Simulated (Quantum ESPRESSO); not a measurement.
# Conductance against width: CaO(001) barriers between ZrN(100) leads, part 2 of 4

How fast does transmission decay with width? The series: CaO(001) barriers between ZrN(100) leads.

Quantum ESPRESSO 7.5; plane-wave DFT, PBE, PseudoDojo norm-conserving pseudopotentials.

So far. Step 2 (SCF with pw.x, 1 layer): The run needed 18 iterations to bring the estimated error under 1e-07 Ry; the largest force on any atom, held or free, is 0.61 eV/Å.

## (3) Transmission with pwcond.x, 1 layer

Level of this step: transmission by pwcond, lead and junction from one cell; plane-wave DFT, PBE, PseudoDojo norm-conserving pseudopotentials (Quantum ESPRESSO).

prefixt takes both regions from one run: the lead from 0 to bdl, the scattering region from bdl to bds (units of alat). ikind = 1 puts the same lead on both sides. The program's T_tot counts both spins in a run without spin; the tables below give T per spin.

Input file j0.cond.in:

```
&inputcond
  outdir = './out'
  prefixt = 'j0.scf'
  tran_file = 'j0.cond.dat'
  bdl = 1.4142135624
  bds = 10.0160474273
  ikind = 1
  ewind = 4.0
  epsproj = 1e-05
  nz1 = 7
  energy0 = 0.4
  denergy = -0.4
/
15
  0.00000000 0.00000000 0.01562500
  0.00000000 0.12500000 0.06250000
  0.00000000 0.25000000 0.06250000
  0.00000000 0.37500000 0.06250000
  0.00000000 0.50000000 0.03125000
  0.12500000 0.12500000 0.06250000
  0.12500000 0.25000000 0.12500000
  0.12500000 0.37500000 0.12500000
  0.12500000 0.50000000 0.06250000
  0.25000000 0.25000000 0.06250000
  0.25000000 0.37500000 0.12500000
  0.25000000 0.50000000 0.06250000
  0.37500000 0.37500000 0.06250000
  0.37500000 0.50000000 0.06250000
  0.50000000 0.50000000 0.01562500
3
```

Launch:

```sh
OMP_NUM_THREADS=1 mpirun -n 8 pwcond.x -in j0.cond.in > j0.cond.out
```

Log:

```text
[banner, memory and clock lines left out]
Program PWCOND v.7.5 starts

          URL

     ./out/j0.scf.save/

     IMPORTANT: XC functional enforced from input :
     Exchange-correlation= PBE
                           (   1   4   3   4   0   0   0)
     Any further DFT definition will be discarded
     Please, verify this is what you really want

     Reading collected, re-writing distributed wavefunctions

===== INPUT FILE containing all the regions =====

     GEOMETRY:

     lattice parameter (alat)  =       6.1467  a.u.
     the volume                =    2326.0630 (a.u.)^3
     the cross section         =      37.7819 (a.u.)^2
     l of the unit cell        =      10.0160 (alat)
     number of atoms/cell      =           28
     number of atomic types    =            4

     crystal axes: (cart. coord. in units of alat)
               a(1) = (  1.0000  0.0000  0.0000 )
               a(2) = (  0.0000  1.0000  0.0000 )
               a(3) = (  0.0000  0.0000 10.0160 )

   Cartesian axes

     site n.     atom                  positions (alat units)
          1        Zr     tau(  1)=(  0.0000  0.0000 10.0160  )
          2        N      tau(  2)=(  0.5000  0.5000 10.0160  )
          3        Zr     tau(  3)=(  0.5000  0.5000  0.7071  )
          4        N      tau(  4)=(  0.0000  0.0000  0.7071  )
          5        Zr     tau(  5)=(  0.0000  0.0000  1.4142  )
          6        N      tau(  6)=(  0.5000  0.5000  1.4142  )
          7        Zr     tau(  7)=(  0.5000  0.5000  2.1213  )
          8        N      tau(  8)=(  0.0000  0.0000  2.1213  )
          9        Zr     tau(  9)=(  0.0000  0.0000  2.8284  )
         10        N      tau( 10)=(  0.5000  0.5000  2.8284  )
         11        Zr     tau( 11)=(  0.5000  0.5000  3.5355  )
         12        N      tau( 12)=(  0.0000  0.0000  3.5355  )
         13        Ca     tau( 13)=(  0.0000  0.0000  4.3009  )
         14        O      tau( 14)=(  0.5000  0.5000  4.3009  )
         15        Zr     tau( 15)=(  0.5000  0.5000  5.0663  )
         16        N      tau( 16)=(  0.0000  0.0000  5.0663  )
         17        Zr     tau( 17)=(  0.0000  0.0000  5.7734  )
         18        N      tau( 18)=(  0.5000  0.5000  5.7734  )
         19        Zr     tau( 19)=(  0.5000  0.5000  6.4805  )
         20        N      tau( 20)=(  0.0000  0.0000  6.4805  )
         21        Zr     tau( 21)=(  0.0000  0.0000  7.1876  )
         22        N      tau( 22)=(  0.5000  0.5000  7.1876  )
         23        Zr     tau( 23)=(  0.5000  0.5000  7.8947  )
         24        N      tau( 24)=(  0.0000  0.0000  7.8947  )
         25        Zr     tau( 25)=(  0.0000  0.0000  8.6018  )
         26        N      tau( 26)=(  0.5000  0.5000  8.6018  )
         27        Zr     tau( 27)=(  0.5000  0.5000  9.3089  )
         28        N      tau( 28)=(  0.0000  0.0000  9.3089  )

     nr1s                      =           36
     nr2s                      =           36
     nr3s                      =          360
     nr1sx                     =           36
     nr2sx                     =           36
     nr3sx                     =          360
     nr1                       =           36
     nr2                       =           36
     nr3                       =          360
     nr1x                      =           36
     nr2x                      =           36
     nr3x                      =          360

 _______________________________
  Radii of nonlocal spheres:

     type       ibeta     ang. mom.          radius (alat units)
       Zr         1         0                    0.2457
       Zr         2         0                    0.2538
       Zr         3         1                    0.2505
       Zr         4         1                    0.2538
       Zr         5         2                    0.2473
       Zr         6         2                    0.2473
       N          1         0                    0.1920
       N          2         0                    0.1969
       N          3         1                    0.2180
       N          4         1                    0.2196
       Ca         1         0                    0.2213
       Ca         2         0                    0.2359
       Ca         3         1                    0.2294
       Ca         4         1                    0.2375
       Ca         5         2                    0.2993
       Ca         6         2                    0.3026
       O          1         0                    0.2180
       O          2         0                    0.2196
       O          3         1                    0.2343
       O          4         1                    0.2359
       O          5         2                    0.2066
----- General information -----

--- T calc. with identical leads (ikind=1) ---

     nrx                       =           36
     nry                       =           36
     nz1                       =            7

     energy0               =         4.0E-01
     denergy               =        -4.0E-01
     nenergy               =          3
     ecut2d                =         7.2E+01
     ewind                 =         4.0E+00
     epsproj               =         1.0E-05

     number of k_|| points=   15
                       cryst. coord.
        k(    1) = (   0.0000000   0.0000000), wk =   0.0156250
        k(    2) = (   0.0000000   0.1250000), wk =   0.0625000
        k(    3) = (   0.0000000   0.2500000), wk =   0.0625000
        k(    4) = (   0.0000000   0.3750000), wk =   0.0625000
        k(    5) = (   0.0000000   0.5000000), wk =   0.0312500
        k(    6) = (   0.1250000   0.1250000), wk =   0.0625000
        k(    7) = (   0.1250000   0.2500000), wk =   0.1250000
        k(    8) = (   0.1250000   0.3750000), wk =   0.1250000
        k(    9) = (   0.1250000   0.5000000), wk =   0.0625000
        k(   10) = (   0.2500000   0.2500000), wk =   0.0625000
        k(   11) = (   0.2500000   0.3750000), wk =   0.1250000
        k(   12) = (   0.2500000   0.5000000), wk =   0.0625000
        k(   13) = (   0.3750000   0.3750000), wk =   0.0625000
        k(   14) = (   0.3750000   0.5000000), wk =   0.0625000
        k(   15) = (   0.5000000   0.5000000), wk =   0.0156250
----- Information about left/right lead -----

     nocros                   =           26
     noins                    =           26
     norb                     =           78
     norbf                    =          343
     nrz                      =           51

      iorb      type   ibeta   ang. mom.   m       position (alat)
        1        1       1        0        1   taunew(   1)=(  0.0000  0.0000  0.0000)
[...]
316        2       4        1        2   taunew( 316)=(  0.0000  0.0000  7.8947)
      317        2       4        1        3   taunew( 317)=(  0.0000  0.0000  7.8947)
      318        1       1        0        1   taunew( 318)=(  0.0000  0.0000  8.6018)
      319        1       2        0        1   taunew( 319)=(  0.0000  0.0000  8.6018)
      320        1       3        1        1   taunew( 320)=(  0.0000  0.0000  8.6018)
      321        1       3        1        2   taunew( 321)=(  0.0000  0.0000  8.6018)
      322        1       3        1        3   taunew( 322)=(  0.0000  0.0000  8.6018)
      323        1       4        1        1   taunew( 323)=(  0.0000  0.0000  8.6018)
      324        1       4        1        2   taunew( 324)=(  0.0000  0.0000  8.6018)
      325        1       4        1        3   taunew( 325)=(  0.0000  0.0000  8.6018)
      326        1       5        2        1   taunew( 326)=(  0.0000  0.0000  8.6018)
      327        1       5        2        2   taunew( 327)=(  0.0000  0.0000  8.6018)
      328        1       5        2        3   taunew( 328)=(  0.0000  0.0000  8.6018)
      329        1       5        2        4   taunew( 329)=(  0.0000  0.0000  8.6018)
      330        1       5        2        5   taunew( 330)=(  0.0000  0.0000  8.6018)
      331        1       6        2        1   taunew( 331)=(  0.0000  0.0000  8.6018)
      332        1       6        2        2   taunew( 332)=(  0.0000  0.0000  8.6018)
      333        1       6        2        3   taunew( 333)=(  0.0000  0.0000  8.6018)
      334        1       6        2        4   taunew( 334)=(  0.0000  0.0000  8.6018)
      335        1       6        2        5   taunew( 335)=(  0.0000  0.0000  8.6018)
      336        2       1        0        1   taunew( 336)=(  0.5000  0.5000  8.6018)
      337        2       2        0        1   taunew( 337)=(  0.5000  0.5000  8.6018)
      338        2       3        1        1   taunew( 338)=(  0.5000  0.5000  8.6018)
      339        2       3        1        2   taunew( 339)=(  0.5000  0.5000  8.6018)
      340        2       3        1        3   taunew( 340)=(  0.5000  0.5000  8.6018)
      341        2       4        1        1   taunew( 341)=(  0.5000  0.5000  8.6018)
      342        2       4        1        2   taunew( 342)=(  0.5000  0.5000  8.6018)
      343        2       4        1        3   taunew( 343)=(  0.5000  0.5000  8.6018)
 ngper, shell number =          221          32
 ngper, n2d =          221          91
---  E-Ef =    0.4000000  k =    0.0000000   0.0000000
---  ie =          1  ik =          1
 Nchannels of the left tip =            2
 Right moving states:
   k1(2pi/a)   k2(2pi/a)   E-Ef (eV)
   0.2112659   0.0000000   0.4000000
   0.2112659   0.0000000   0.4000000
 Left moving states:
   k1(2pi/a)   k2(2pi/a)   E-Ef (eV)
  -0.2112659   0.0000000   0.4000000
  -0.2112659   0.0000000   0.4000000

 to transmit
 Band j to band i transmissions and reflections:
    j         i     |T_ij|^2    |R_ij|^2

    1 -->     1     0.12004     0.26086
    1 -->     2     0.00000     0.61910
   Total T_j, R_j =    0.12004  0.87996

    2 -->     1     0.00000     0.61910
    2 -->     2     0.12004     0.26086
   Total T_j, R_j =    0.12004  0.87996

E-Ef(ev), T(x2 spins) =    0.4000000   0.4801436
---  E-Ef =    0.0000000  k =    0.0000000   0.0000000
---  ie =          2  ik =          1
 Nchannels of the left tip =            2
 Right moving states:
   k1(2pi/a)   k2(2pi/a)   E-Ef (eV)
   0.1468166   0.0000000   0.0000000
   0.1468166   0.0000000   0.0000000
 Left moving states:
   k1(2pi/a)   k2(2pi/a)   E-Ef (eV)
  -0.1468166   0.0000000   0.0000000
  -0.1468166   0.0000000   0.0000000

 to transmit
 Band j to band i transmissions and reflections:
    j         i     |T_ij|^2    |R_ij|^2

    1 -->     1     0.06235     0.19570
    1 -->     2     0.00000     0.74195
   Total T_j, R_j =    0.06235  0.93765

    2 -->     1     0.00000     0.74195
    2 -->     2     0.06235     0.19570
   Total T_j, R_j =    0.06235  0.93765

E-Ef(ev), T(x2 spins) =    0.0000000   0.2494048
---  E-Ef =   -0.4000000  k =    0.0000000   0.0000000
---  ie =          3  ik =          1
 Nchannels of the left tip =            2
 Right moving states:
   k1(2pi/a)   k2(2pi/a)   E-Ef (eV)
   0.0451041   0.0000000  -0.4000000
   0.0451041   0.0000000  -0.4000000
 Left moving states:
   k1(2pi/a)   k2(2pi/a)   E-Ef (eV)
  -0.0451041   0.0000000  -0.4000000
  -0.0451041   0.0000000  -0.4000000

 to transmit
 Band j to band i transmissions and reflections:
    j         i     |T_ij|^2    |R_ij|^2

    1 -->     1     0.00685     0.04890
    1 -->     2     0.00000     0.94425
   Total T_j, R_j =    0.00685  0.99315

    2 -->     1     0.00000     0.94425
    2 -->     2     0.00685     0.04890
   Total T_j, R_j =    0.00685  0.99315

E-Ef(ev), T(x2 spins) =   -0.4000000   0.0273858
 ngper, shell number =          219         105
 ngper, n2d =          219          88
[... further energies and points left out ...]
---  E-Ef =    0.4000000  k =    0.5000000   0.5000000
---  ie =          1  ik =         15
 Nchannels of the left tip =            2
 Right moving states:
   k1(2pi/a)   k2(2pi/a)   E-Ef (eV)
   0.4455690   0.0000000   0.4000000
   0.4455690   0.0000000   0.4000000
 Left moving states:
   k1(2pi/a)   k2(2pi/a)   E-Ef (eV)
  -0.4455690  -0.0000000   0.4000000
  -0.4455690  -0.0000000   0.4000000

 to transmit
 Band j to band i transmissions and reflections:
    j         i     |T_ij|^2    |R_ij|^2

    1 -->     1     0.38217     0.44915
    1 -->     2     0.00000     0.16868
   Total T_j, R_j =    0.38217  0.61783

    2 -->     1     0.00000     0.16868
    2 -->     2     0.38217     0.44915
   Total T_j, R_j =    0.38217  0.61783

E-Ef(ev), T(x2 spins) =    0.4000000   1.5286663
---  E-Ef =    0.0000000  k =    0.5000000   0.5000000
---  ie =          2  ik =         15
 Nchannels of the left tip =            2
 Right moving states:
   k1(2pi/a)   k2(2pi/a)   E-Ef (eV)
   0.4059306   0.0000000   0.0000000
   0.4059306   0.0000000   0.0000000
 Left moving states:
   k1(2pi/a)   k2(2pi/a)   E-Ef (eV)
  -0.4059306   0.0000000   0.0000000
  -0.4059306   0.0000000   0.0000000

 to transmit
 Band j to band i transmissions and reflections:
    j         i     |T_ij|^2    |R_ij|^2

    1 -->     1     0.38839     0.45045
    1 -->     2     0.00000     0.16117
   Total T_j, R_j =    0.38839  0.61161

    2 -->     1     0.00000     0.16117
    2 -->     2     0.38839     0.45045
   Total T_j, R_j =    0.38839  0.61161

E-Ef(ev), T(x2 spins) =    0.0000000   1.5535410
---  E-Ef =   -0.4000000  k =    0.5000000   0.5000000
---  ie =          3  ik =         15
 Nchannels of the left tip =            2
 Right moving states:
   k1(2pi/a)   k2(2pi/a)   E-Ef (eV)
   0.3655761  -0.0000000  -0.4000000
   0.3655761  -0.0000000  -0.4000000
 Left moving states:
   k1(2pi/a)   k2(2pi/a)   E-Ef (eV)
  -0.3655761   0.0000000  -0.4000000
  -0.3655761   0.0000000  -0.4000000

 to transmit
 Band j to band i transmissions and reflections:
    j         i     |T_ij|^2    |R_ij|^2

    1 -->     1     0.39776     0.47692
    1 -->     2     0.00000     0.12532
   Total T_j, R_j =    0.39776  0.60224

    2 -->     1     0.00000     0.12532
    2 -->     2     0.39776     0.47692
   Total T_j, R_j =    0.39776  0.60224

E-Ef(ev), T(x2 spins) =   -0.4000000   1.5910426
   T_tot     0.40000      0.62049E+00
   T_tot     0.00000      0.50533E+00
   T_tot    -0.40000      0.42443E+00

Note: The following floating-point exceptions are signalling: IEEE_UNDERFLOW_FLAG
Note: The following floating-point exceptions are signalling: IEEE_UNDERFLOW_FLAG
Note: The following floating-point exceptions are signalling: IEEE_UNDERFLOW_FLAG
Note: The following floating-point exceptions are signalling: IEEE_UNDERFLOW_FLAG
Note: The following floating-point exceptions are signalling: IEEE_UNDERFLOW_FLAG
Note: The following floating-point exceptions are signalling: IEEE_UNDERFLOW_FLAG
Note: The following floating-point exceptions are signalling: IEEE_UNDERFLOW_FLAG
Note: The following floating-point exceptions are signalling: IEEE_UNDERFLOW_FLAG
```

Run time: 1.8 min. Hardware: 8 MPI ranks of Arm Neoverse V1, shared host; peak memory 0.69 GiB.

This step gave:

* lead channels at the Fermi level, one spin: 1.5
* transmission at the Fermi level, one spin: 0.2527
* conductance: 0.2527 G₀

Per spin; mean over the k mesh across the current. The open channels, zone mean by energy, zero at the Fermi level:

```csv
energy (eV),"open channels, zone mean"
-0.400,1.12
0.000,1.5
0.400,1.69
```

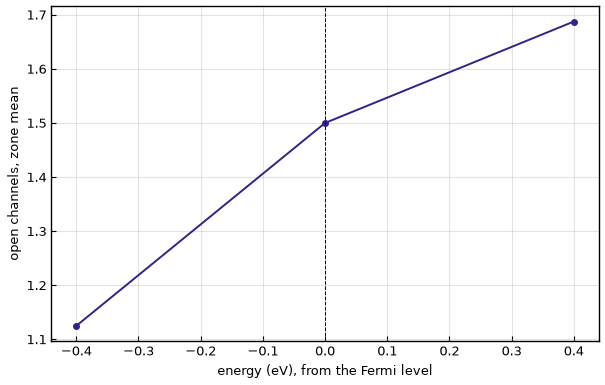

Open channels, zone mean against energy.

Per spin; mean over the k mesh across the current. Transmission, zone mean against energy, zero at the Fermi level:

```csv
energy (eV),"transmission, zone mean"
-0.400,0.212
0.000,0.253
0.400,0.310
```

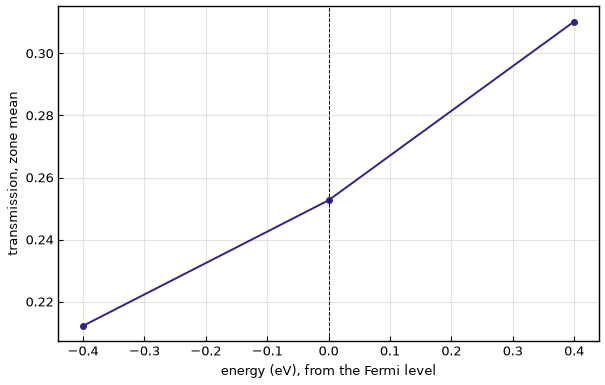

Transmission, zone mean against energy.

At 0.000 eV; k in fractions of b1, b2. Transmission by k point:

```csv
k1,k2,weight,t,channels
0,0,0.01562,0.1247,2
0,0.125,0.0625,0.04645,3
0,0.25,0.0625,0.01197,1
0,0.375,0.0625,0,0
0,0.5,0.03125,0,0
0.125,0.125,0.0625,0.172,2
0.125,0.25,0.125,0.1856,2
0.125,0.375,0.125,0.1105,1
0.125,0.5,0.0625,0,0
0.25,0.25,0.0625,0.3112,1
0.25,0.375,0.125,0.3449,2
0.25,0.5,0.0625,0.5397,2
0.375,0.375,0.0625,0.6943,2
0.375,0.5,0.0625,0.7596,2
0.5,0.5,0.01562,0.7768,2
```

The run is unpolarised; a magnetic state was not tried, may lie lower and would change T.

(Part 2 of 4 ends here.)

[Logs are printed without paths, hosts, clocks, repeated set-up lines and the standing remarks that a program may print on its own settings, such as how far it seeks lower states.]

[Hosts, paths, dates, database ids (printed as entryN), source tags and the programs' standing remarks are cut or masked in the printed files.]

[Maps of the electrostatic potential energy from the unnamed code leave out the sawtooth potential of an applied field or a dipole correction, so their vacuum need not be flat; planar profiles and work functions include it.]
